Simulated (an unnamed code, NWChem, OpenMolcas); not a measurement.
## Strength of the N–H bond: C2H7N → C2H6N + H

Species: C2H7N (dimethylamine) `CNC`, singlet; C2H6N `C[N]C`, doublet; H atom, doublet. 

Shapes, held fixed at every level: PBE0-D4/def2-TZVP. Programs: unnamed code, NWChem 7.3.0, OpenMolcas 26.06. A level may come from different programs for different species; with the same settings they agree closely. The zero-point and thermal change to 298 K, harmonic and unscaled (PBE0-D4/def2-TZVP), is -33.1 kJ/mol.

```json
{"level": "HF/def2-TZVPP", "kind": "Hartree–Fock", "ΔH(298 K) (kJ/mol)": "+270.3", "less CCSD(T)/CBS estimate": "-126.6"}
{"level": "PBE0/def2-SVP", "kind": "global hybrid", "ΔH(298 K) (kJ/mol)": "+374.8", "less CCSD(T)/CBS estimate": "-22.1"}
{"level": "B3LYP/6-311+G**", "kind": "global hybrid", "ΔH(298 K) (kJ/mol)": "+376.3", "less CCSD(T)/CBS estimate": "-20.6"}
{"level": "BHLYP-D4/def2-TZVPP", "kind": "global hybrid", "ΔH(298 K) (kJ/mol)": "+372.0", "less CCSD(T)/CBS estimate": "-24.9"}
{"level": "PBE0-D4/def2-TZVPP", "kind": "global hybrid", "ΔH(298 K) (kJ/mol)": "+373.7", "less CCSD(T)/CBS estimate": "-23.2"}
{"level": "MP2/def2-SVP", "kind": "perturbation theory", "ΔH(298 K) (kJ/mol)": "+385.5", "less CCSD(T)/CBS estimate": "-11.4"}
{"level": "MP2/def2-TZVPP", "kind": "perturbation theory", "ΔH(298 K) (kJ/mol)": "+398.7", "less CCSD(T)/CBS estimate": "+1.8"}
{"level": "CCSD(T)/CBS estimate", "kind": "coupled cluster or CI", "ΔH(298 K) (kJ/mol)": "+396.9", "less CCSD(T)/CBS estimate": "0.0"}
```

The highest level, CCSD(T)/CBS estimate, gives ΔH(298 K) = +396.9 kJ/mol; the levels span +270.3 to +398.7. The column of differences is taken from that level and isn't an error. Hartree–Fock misses the correlation of the pair that is broken and comes out low. No measured value is set beside it here. Open shells run unrestricted unless RO is named. The CBS estimate extrapolates MP2 from def2-TZVPP and def2-QZVPP and adds CCSD(T) − MP2 in the triple-zeta set, cores frozen.

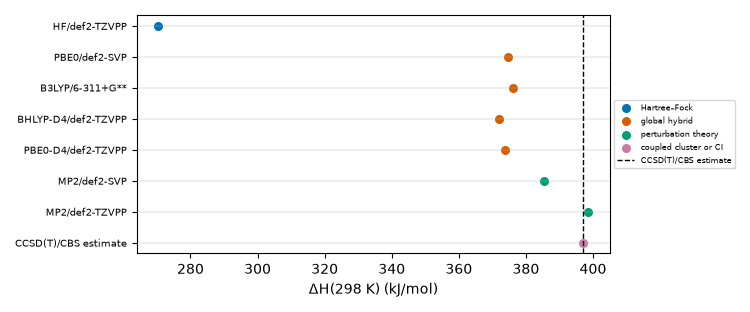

The values of the table, level by level.

Timing: PBE0-D4/def2-TZVPP single point in the unnamed code (3 runs, 9 to 11 atoms), 1.8 to 2.6 s each on 2 to 4 threads. The times give a sense of scale. Some hosts were shared, and the unnamed code was a development build.
